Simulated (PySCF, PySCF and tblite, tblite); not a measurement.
# C6H9BrO2: conformers and averaged spectra

Which conformers does C6H9BrO2 (`C/C(=C/CC(=O)O)CBr`) populate, and what do their averaged NMR parameters look like?

Computed with tblite 0.8.0 (tight binding) and PySCF 2.14.0 (DFT, with response routines of our own); each step states its level. Atoms count from 0 throughout.

## Step 1: The starting structure

18 atoms, charge 0, multiplicity 1; geometry from: MMFF94s geometry.

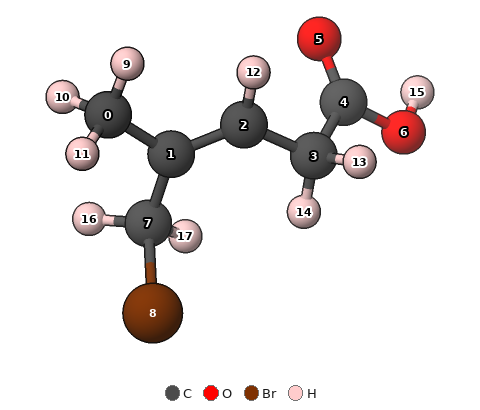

The starting geometry (carbon dark grey, oxygen red, bromine brown, hydrogen pink), atoms numbered.

## Step 2: GFN2-xTB relaxation, conformer 1

What the job is given:

```
{"job": {"xc": "GFN2-xTB", "basis": "xTB", "kind": "relax"}, "charge": 0, "multiplicity": 1}
C     -1.977400     1.497200     0.530900
C     -1.046900     0.386400     0.156100
C      0.075700     0.157200     0.906800
C      1.111700    -0.896300     0.693800
C      2.453800    -0.307400     0.338200
O      2.759700     0.871800     0.270100
O      3.371900    -1.257000     0.057500
C     -1.410500    -0.378900    -1.068000
Br    -2.628100    -1.822400    -0.581200
H     -1.664000     2.041900     1.429600
H     -2.055400     2.221500    -0.289400
H     -2.992000     1.105400     0.734200
H      0.248100     0.804300     1.775500
H      1.238200    -1.455100     1.639100
H      0.823200    -1.608400    -0.072900
H      4.180300    -0.751500    -0.138300
H     -1.932600     0.249500    -1.798800
H     -0.564500    -0.851900    -1.572700
```

Run with:

```sh
OMP_NUM_THREADS=1 python ens_run.py task.json out
```

One launch serves the whole session.

Log:

```text
step      E/eV     max force
  0    -806.51097    2.361
  1    -806.56089    1.743
  2    -806.60427    0.436
  3    -806.61434    0.436
  4    -806.62800    0.285
  5    -806.63489    0.201
  6    -806.64057    0.181
  7    -806.64444    0.165
  8    -806.64608    0.079
  9    -806.64673    0.051
 10    -806.64716    0.050
 11    -806.64751    0.049
 12    -806.64778    0.050
 13    -806.64801    0.043
 14    -806.64819    0.036
 15    -806.64819    0.036
 16    -806.64826    0.028
 17    -806.64838    0.031
 18    -806.64842    0.032
 19    -806.64857    0.033
 20    -806.64866    0.035
 21    -806.64878    0.029
 22    -806.64891    0.032
 23    -806.64906    0.033
 24    -806.64926    0.039
 25    -806.64941    0.027
 26    -806.64950    0.025
 27    -806.64955    0.021
 28    -806.64960    0.016
 29    -806.64966    0.016
 30    -806.64971    0.016
 31    -806.64976    0.017
 32    -806.64981    0.016
 33    -806.64986    0.019
 34    -806.64990    0.022
 35    -806.64995    0.025
 36    -806.65003    0.030
 37    -806.65015    0.033
 38    -806.65030    0.033
 39    -806.65044    0.036
 40    -806.65054    0.033
 41    -806.65064    0.029
 42    -806.65076    0.028
 43    -806.65088    0.031
 44    -806.65100    0.030
 45    -806.65111    0.024
 46    -806.65121    0.024
 47    -806.65130    0.025
 48    -806.65138    0.023
 49    -806.65146    0.024
 50    -806.65155    0.026
 51    -806.65166    0.027
 52    -806.65176    0.023
 53    -806.65185    0.024
 54    -806.65196    0.025
 55    -806.65208    0.031
 56    -806.65219    0.025
 57    -806.65226    0.020
 58    -806.65231    0.019
 59    -806.65235    0.016
 60    -806.65242    0.023
 61    -806.65252    0.026
 62    -806.65263    0.029
 63    -806.65274    0.032
 64    -806.65288    0.032
 65    -806.65308    0.037
 66    -806.65338    0.046
 67    -806.65367    0.056
 68    -806.65398    0.058
 69    -806.65429    0.050
 70    -806.65493    0.050
 71    -806.65534    0.049
 72    -806.65609    0.068
 73    -806.65656    0.061
 74    -806.65693    0.137
 75    -806.65750    0.044
 76    -806.65804    0.047
 77    -806.65845    0.053
 78    -806.65873    0.042
 79    -806.65902    0.040
 80    -806.65928    0.029
 81    -806.65946    0.044
 82    -806.65964    0.045
 83    -806.65985    0.037
 84    -806.66011    0.033
 85    -806.66032    0.040
 86    -806.66051    0.054
 87    -806.66073    0.058
 88    -806.66109    0.064
 89    -806.66148    0.067
 90    -806.66201    0.074
 91    -806.66241    0.094
 92    -806.66294    0.092
 93    -806.66348    0.106
 94    -806.66415    0.072
 95    -806.66414    0.341
 96    -806.66577    0.095
 97    -806.66718    0.094
 98    -806.66955    0.663
 99    -806.67396    0.119
100    -806.67813    0.107
101    -806.67311    1.286
102    -806.68256    0.132
103    -806.68522    0.144
104    -806.69108    1.044
105    -806.69754    0.209
106    -806.70265    0.134
107    -806.70755    0.505
108    -806.70968    0.111
109    -806.71121    0.084
110    -806.71404    0.112
111    -806.71473    0.078
112    -806.71533    0.111
113    -806.71578    0.130
114    -806.71635    0.124
115    -806.71699    0.105
116    -806.71730    0.081
117    -806.71752    0.047
118    -806.71768    0.031
119    -806.71780    0.028
120    -806.71789    0.025
121    -806.71799    0.029
122    -806.71811    0.030
123    -806.71822    0.030
124    -806.71833    0.027
125    -806.71844    0.028
126    -806.71860    0.031
127    -806.71881    0.038
128    -806.71902    0.039
129    -806.71920    0.031
130    -806.71935    0.029
131    -806.71950    0.035
132    -806.71967    0.033
133    -806.71983    0.024
134    -806.71995    0.029
135    -806.72007    0.032
136    -806.72021    0.062
137    -806.72038    0.035
138    -806.72062    0.071
139    -806.72091    0.040
140    -806.72123    0.049
141    -806.72145    0.043
142    -806.72167    0.027
143    -806.72185    0.029
144    -806.72201    0.030
145    -806.72215    0.033
146    -806.72227    0.042
147    -806.72241    0.038
148    -806.72261    0.046
149    -806.72284    0.046
150    -806.72307    0.039
151    -806.72324    0.033
152    -806.72338    0.027
153    -806.72352    0.028
154    -806.72363    0.022
155    -806.72374    0.018
156    -806.72383    0.023
157    -806.72389    0.026
158    -806.72395    0.023
159    -806.72400    0.024
160    -806.72405    0.018
161    -806.72409    0.019
162    -806.72412    0.014
163    -806.72415    0.013
164    -806.72418    0.015
165    -806.72421    0.018
166    -806.72426    0.017
167    -806.72430    0.015
168    -806.72435    0.017
169    -806.72440    0.018
170    -806.72447    0.026
171    -806.72453    0.020
172    -806.72460    0.020
173    -806.72467    0.021
174    -806.72475    0.025
175    -806.72486    0.030
176    -806.72501    0.029
177    -806.72516    0.028
178    -806.72529    0.029
179    -806.72541    0.032
180    -806.72559    0.027
181    -806.72575    0.030
182    -806.72589    0.027
183    -806.72599    0.042
184    -806.72609    0.025
185    -806.72619    0.026
186    -806.72631    0.043
187    -806.72638    0.032
188    -806.72644    0.029
189    -806.72649    0.021
190    -806.72655    0.021
191    -806.72662    0.022
192    -806.72668    0.035
193    -806.72672    0.030
194    -806.72678    0.015
195    -806.72684    0.030
196    -806.72689    0.038
197    -806.72695    0.041
198    -806.72700    0.031
199    -806.72705    0.031
200    -806.72710    0.010
201    -806.72711    0.070
202    -806.72720    0.020
203    -806.72725    0.018
204    -806.72732    0.050
205    -806.72738    0.021
206    -806.72747    0.019
207    -806.72772    0.026
208    -806.72785    0.111
209    -806.72801    0.061
210    -806.72826    0.054
211    -806.72755    0.335
212    -806.72853    0.139
213    -806.72884    0.019
214    -806.72906    0.048
215    -806.72909    0.159
216    -806.72931    0.062
217    -806.72942    0.053
218    -806.72982    0.140
219    -806.73011    0.039
220    -806.73048    0.028
221    -806.72921    0.373
222    -806.73085    0.036
223    -806.73101    0.023
224    -806.72969    0.356
225    -806.73122    0.025
226    -806.73134    0.023
227    -806.73138    0.166
228    -806.73160    0.041
229    -806.73168    0.041
230    -806.73192    0.055
231    -806.73199    0.034
232    -806.73203    0.013
233    -806.73208    0.015
234    -806.73211    0.008
235    -806.73212    0.008
236    -806.73213    0.008
237    -806.73215    0.010
238    -806.73216    0.010
239    -806.73217    0.009
240    -806.73218    0.006
241    -806.73218    0.004
242    -806.73219    0.002
```

Wall time 1.5 s (1 thread of Arm Neoverse V2, shared host).

Gain 0.221 eV; displacement 0.69 Å root mean square.

**GFN2-xTB relaxation, conformer 2**

What the job is given:

```
{"job": {"xc": "GFN2-xTB", "basis": "xTB", "kind": "relax"}, "charge": 0, "multiplicity": 1}
C     -2.331800    -0.937400     0.035000
C     -1.123400    -0.067900    -0.172000
C      0.110600    -0.643000    -0.271300
C      1.426200     0.063100    -0.454600
C      2.424300    -0.384300     0.616600
O      2.353900    -1.348300     1.349600
O      3.512700     0.421900     0.632600
C     -1.387200     1.407000    -0.254300
Br    -1.384600     2.160500     1.531300
H     -3.045200    -0.796000    -0.789600
H     -2.096200    -2.002300     0.081500
H     -2.853200    -0.676200     0.970600
H      0.169900    -1.725200    -0.200000
H      1.844700    -0.200600    -1.429900
H      1.323300     1.150700    -0.376000
H      4.066500     0.031900     1.356000
H     -0.644000     1.950000    -0.835600
H     -2.375300     1.602500    -0.697500
```

Log:

```text
step      E/eV     max force
  0    -806.48762    1.922
  1    -806.55462    1.406
  2    -806.58833    0.418
  3    -806.60182    0.428
  4    -806.61255    0.468
  5    -806.61888    0.215
  6    -806.62666    0.216
  7    -806.63082    0.174
  8    -806.63243    0.094
  9    -806.63311    0.058
 10    -806.63358    0.065
 11    -806.63390    0.045
 12    -806.63414    0.040
 13    -806.63414    0.040
 14    -806.63425    0.030
 15    -806.63447    0.032
 16    -806.63454    0.039
 17    -806.63471    0.036
 18    -806.63504    0.059
 19    -806.63527    0.045
 20    -806.63553    0.040
 21    -806.63578    0.039
 22    -806.63603    0.039
 23    -806.63630    0.043
 24    -806.63665    0.047
 25    -806.63703    0.051
 26    -806.63732    0.037
 27    -806.63746    0.023
 28    -806.63755    0.025
 29    -806.63764    0.028
 30    -806.63778    0.038
 31    -806.63796    0.036
 32    -806.63816    0.038
 33    -806.63836    0.044
 34    -806.63857    0.039
 35    -806.63881    0.044
 36    -806.63911    0.053
 37    -806.63949    0.046
 38    -806.64001    0.059
 39    -806.64074    0.077
 40    -806.64169    0.086
 41    -806.64275    0.088
 42    -806.64377    0.079
 43    -806.64414    0.303
 44    -806.64511    0.111
 45    -806.64599    0.062
 46    -806.64702    0.173
 47    -806.64751    0.112
 48    -806.64825    0.134
 49    -806.64918    0.060
 50    -806.64908    0.386
 51    -806.65054    0.074
 52    -806.65098    0.060
 53    -806.65136    0.115
 54    -806.65158    0.027
 55    -806.65179    0.030
 56    -806.65205    0.036
 57    -806.65215    0.025
 58    -806.65225    0.031
 59    -806.65234    0.041
 60    -806.65246    0.032
 61    -806.65255    0.025
 62    -806.65264    0.023
 63    -806.65275    0.034
 64    -806.65289    0.038
 65    -806.65306    0.039
 66    -806.65326    0.047
 67    -806.65345    0.039
 68    -806.65361    0.031
 69    -806.65375    0.027
 70    -806.65389    0.062
 71    -806.65402    0.057
 72    -806.65418    0.039
 73    -806.65447    0.057
 74    -806.65467    0.063
 75    -806.65499    0.054
 76    -806.65527    0.054
 77    -806.65556    0.036
 78    -806.65577    0.034
 79    -806.65592    0.032
 80    -806.65607    0.032
 81    -806.65627    0.033
 82    -806.65652    0.031
 83    -806.65678    0.036
 84    -806.65698    0.032
 85    -806.65713    0.028
 86    -806.65726    0.033
 87    -806.65739    0.024
 88    -806.65749    0.019
 89    -806.65757    0.019
 90    -806.65766    0.032
 91    -806.65776    0.022
 92    -806.65791    0.023
 93    -806.65806    0.027
 94    -806.65831    0.047
 95    -806.65866    0.061
 96    -806.65911    0.051
 97    -806.65960    0.051
 98    -806.66016    0.054
 99    -806.66079    0.062
100    -806.66142    0.060
101    -806.66191    0.073
102    -806.66222    0.063
103    -806.66260    0.047
104    -806.66299    0.031
105    -806.66331    0.038
106    -806.66361    0.038
107    -806.66382    0.037
108    -806.66407    0.031
109    -806.66434    0.039
110    -806.66464    0.036
111    -806.66498    0.044
112    -806.66546    0.062
113    -806.66604    0.067
114    -806.66659    0.055
115    -806.66686    0.052
116    -806.66711    0.034
117    -806.66725    0.030
118    -806.66754    0.029
119    -806.66774    0.035
120    -806.66799    0.037
121    -806.66816    0.028
122    -806.66832    0.032
123    -806.66851    0.036
124    -806.66881    0.048
125    -806.66927    0.068
126    -806.66976    0.068
127    -806.67025    0.054
128    -806.67068    0.063
129    -806.67107    0.058
130    -806.67142    0.039
131    -806.67198    0.049
132    -806.67239    0.045
133    -806.67287    0.056
134    -806.67329    0.114
135    -806.67368    0.099
136    -806.67416    0.075
137    -806.67480    0.106
138    -806.67518    0.056
139    -806.67552    0.042
140    -806.67577    0.049
141    -806.67611    0.039
142    -806.67635    0.036
143    -806.67650    0.048
144    -806.67672    0.042
145    -806.67693    0.038
146    -806.67710    0.027
147    -806.67724    0.028
148    -806.67742    0.038
149    -806.67758    0.038
150    -806.67775    0.035
151    -806.67796    0.045
152    -806.67816    0.039
153    -806.67837    0.040
154    -806.67851    0.038
155    -806.67864    0.033
156    -806.67875    0.029
157    -806.67885    0.018
158    -806.67891    0.019
159    -806.67895    0.017
160    -806.67900    0.023
161    -806.67907    0.020
162    -806.67914    0.016
163    -806.67919    0.015
164    -806.67925    0.019
165    -806.67930    0.019
166    -806.67935    0.015
167    -806.67939    0.014
168    -806.67942    0.018
169    -806.67946    0.020
170    -806.67952    0.023
171    -806.67960    0.020
172    -806.67966    0.025
173    -806.67970    0.019
174    -806.67974    0.018
175    -806.67979    0.015
176    -806.67985    0.019
177    -806.67991    0.016
178    -806.67997    0.022
179    -806.68002    0.021
180    -806.68007    0.014
181    -806.68011    0.015
182    -806.68015    0.016
183    -806.68020    0.027
184    -806.68026    0.030
185    -806.68034    0.027
186    -806.68043    0.025
187    -806.68051    0.025
188    -806.68058    0.024
189    -806.68065    0.023
190    -806.68072    0.020
191    -806.68077    0.017
192    -806.68082    0.015
193    -806.68086    0.013
194    -806.68089    0.010
195    -806.68090    0.009
196    -806.68092    0.010
197    -806.68093    0.011
198    -806.68095    0.009
199    -806.68096    0.008
200    -806.68097    0.007
201    -806.68098    0.008
202    -806.68098    0.006
203    -806.68099    0.004
```

Run time: 1.2 s. Hardware: 1 thread of Arm Neoverse V2, shared host.

The energy fell by 0.193 eV, and the atoms moved 0.61 Å (root mean square).

## Step 3: GFN2-xTB relaxation, conformer 3

What the job is given:

```
{"job": {"xc": "GFN2-xTB", "basis": "xTB", "kind": "relax"}, "charge": 0, "multiplicity": 1}
C     -1.792500     1.469400    -0.687100
C     -1.013300     0.261300    -0.282000
C      0.022900     0.376300     0.603900
C      0.918800    -0.693700     1.118100
C      2.346600    -0.508900     0.672100
O      3.027700    -1.332600     0.078400
O      2.866300     0.695900     0.994600
C     -1.470300    -1.033600    -0.871700
Br    -0.623900    -1.269100    -2.609800
H     -1.745900     1.621200    -1.764400
H     -2.856300     1.348500    -0.410500
H     -1.441700     2.384500    -0.205200
H      0.246200     1.375600     0.992500
H      0.913800    -0.697900     2.219300
H      0.601300    -1.690500     0.813100
H      3.771500     0.664600     0.643900
H     -1.220500    -1.914300    -0.278100
H     -2.559500    -1.050600    -1.039000
```

Log:

```text
step      E/eV     max force
  0    -806.47418    2.167
  1    -806.51869    2.099
  2    -806.56512    0.447
  3    -806.57540    0.465
  4    -806.59110    0.322
  5    -806.59978    0.203
  6    -806.60331    0.165
  7    -806.60746    0.130
  8    -806.60908    0.095
  9    -806.61012    0.072
 10    -806.61089    0.077
 11    -806.61159    0.071
 12    -806.61214    0.074
 13    -806.61265    0.067
 14    -806.61312    0.057
 15    -806.61355    0.059
 16    -806.61394    0.046
 17    -806.61429    0.035
 18    -806.61429    0.035
 19    -806.61444    0.028
 20    -806.61467    0.028
 21    -806.61473    0.028
 22    -806.61487    0.048
 23    -806.61510    0.060
 24    -806.61521    0.042
 25    -806.61535    0.035
 26    -806.61559    0.041
 27    -806.61575    0.043
 28    -806.61596    0.036
 29    -806.61619    0.040
 30    -806.61648    0.046
 31    -806.61675    0.043
 32    -806.61700    0.044
 33    -806.61723    0.047
 34    -806.61749    0.046
 35    -806.61775    0.046
 36    -806.61796    0.037
 37    -806.61810    0.028
 38    -806.61820    0.028
 39    -806.61832    0.040
 40    -806.61845    0.039
 41    -806.61857    0.029
 42    -806.61864    0.021
 43    -806.61870    0.020
 44    -806.61876    0.018
 45    -806.61882    0.021
 46    -806.61888    0.022
 47    -806.61893    0.021
 48    -806.61898    0.019
 49    -806.61902    0.017
 50    -806.61905    0.018
 51    -806.61909    0.018
 52    -806.61913    0.020
 53    -806.61917    0.018
 54    -806.61922    0.017
 55    -806.61926    0.019
 56    -806.61930    0.019
 57    -806.61933    0.014
 58    -806.61937    0.017
 59    -806.61942    0.022
 60    -806.61950    0.034
 61    -806.61962    0.043
 62    -806.61975    0.037
 63    -806.61988    0.028
 64    -806.62000    0.035
 65    -806.62014    0.040
 66    -806.62032    0.044
 67    -806.62052    0.043
 68    -806.62070    0.032
 69    -806.62088    0.027
 70    -806.62106    0.032
 71    -806.62126    0.038
 72    -806.62144    0.039
 73    -806.62159    0.031
 74    -806.62174    0.033
 75    -806.62193    0.034
 76    -806.62213    0.035
 77    -806.62228    0.036
 78    -806.62243    0.036
 79    -806.62257    0.030
 80    -806.62279    0.035
 81    -806.62306    0.035
 82    -806.62335    0.037
 83    -806.62360    0.047
 84    -806.62383    0.051
 85    -806.62408    0.048
 86    -806.62436    0.068
 87    -806.62460    0.031
 88    -806.62471    0.072
 89    -806.62500    0.039
 90    -806.62526    0.044
 91    -806.62597    0.067
 92    -806.62591    0.127
 93    -806.62702    0.074
 94    -806.62755    0.047
 95    -806.62613    0.434
 96    -806.62841    0.047
 97    -806.62884    0.052
 98    -806.62494    0.563
 99    -806.62986    0.044
100    -806.63052    0.049
101    -806.62808    0.550
102    -806.63230    0.051
103    -806.63331    0.060
104    -806.62984    0.634
105    -806.63574    0.062
106    -806.63701    0.068
107    -806.63546    0.566
108    -806.64034    0.077
109    -806.64160    0.079
110    -806.64381    0.210
111    -806.64521    0.084
112    -806.64627    0.078
113    -806.64725    0.107
114    -806.64773    0.115
115    -806.64817    0.056
116    -806.64869    0.047
117    -806.64925    0.049
118    -806.64969    0.048
119    -806.65030    0.056
120    -806.65105    0.066
121    -806.65218    0.086
122    -806.65384    0.097
123    -806.65572    0.082
124    -806.65759    0.122
125    -806.65940    0.160
126    -806.66092    0.156
127    -806.66236    0.092
128    -806.66331    0.079
129    -806.66400    0.074
130    -806.66460    0.056
131    -806.66512    0.042
132    -806.66543    0.037
133    -806.66558    0.035
134    -806.66575    0.033
135    -806.66596    0.037
136    -806.66612    0.032
137    -806.66622    0.028
138    -806.66632    0.024
139    -806.66647    0.024
140    -806.66666    0.026
141    -806.66685    0.028
142    -806.66700    0.023
143    -806.66712    0.026
144    -806.66724    0.025
145    -806.66741    0.031
146    -806.66761    0.033
147    -806.66786    0.032
148    -806.66816    0.042
149    -806.66849    0.044
150    -806.66888    0.050
151    -806.66940    0.058
152    -806.67015    0.057
153    -806.67117    0.074
154    -806.67215    0.086
155    -806.67302    0.082
156    -806.67376    0.084
157    -806.67472    0.070
158    -806.67532    0.211
159    -806.67596    0.110
160    -806.67685    0.090
161    -806.67780    0.182
162    -806.67875    0.156
163    -806.68053    0.085
164    -806.68158    0.206
165    -806.68234    0.151
166    -806.68339    0.101
167    -806.68441    0.141
168    -806.68524    0.127
169    -806.68601    0.070
170    -806.68666    0.120
171    -806.68740    0.098
172    -806.68783    0.113
173    -806.68828    0.045
174    -806.68862    0.035
175    -806.68897    0.035
176    -806.68931    0.045
177    -806.68963    0.045
178    -806.68992    0.082
179    -806.69026    0.045
180    -806.69053    0.039
181    -806.69077    0.029
182    -806.69093    0.024
183    -806.69106    0.019
184    -806.69114    0.020
185    -806.69120    0.017
186    -806.69125    0.021
187    -806.69128    0.014
188    -806.69131    0.014
189    -806.69134    0.014
190    -806.69137    0.015
191    -806.69141    0.011
192    -806.69143    0.011
193    -806.69144    0.010
194    -806.69146    0.011
195    -806.69149    0.012
196    -806.69153    0.013
197    -806.69158    0.014
198    -806.69162    0.015
199    -806.69166    0.016
200    -806.69170    0.016
201    -806.69174    0.017
202    -806.69178    0.015
203    -806.69181    0.013
204    -806.69184    0.011
205    -806.69186    0.012
206    -806.69188    0.013
207    -806.69190    0.011
208    -806.69192    0.010
209    -806.69195    0.011
210    -806.69198    0.012
211    -806.69201    0.014
212    -806.69205    0.014
213    -806.69209    0.016
214    -806.69212    0.012
215    -806.69214    0.012
216    -806.69215    0.012
217    -806.69217    0.010
218    -806.69219    0.007
219    -806.69221    0.007
220    -806.69222    0.007
221    -806.69223    0.009
222    -806.69224    0.008
223    -806.69226    0.006
224    -806.69226    0.005
225    -806.69227    0.004
226    -806.69227    0.003
```

It took 1.4 s on 1 thread of Arm Neoverse V2, shared host.

Relaxing gained 0.218 eV and moved the atoms by 0.82 Å on average (rms).

[end of part 1 of 3]
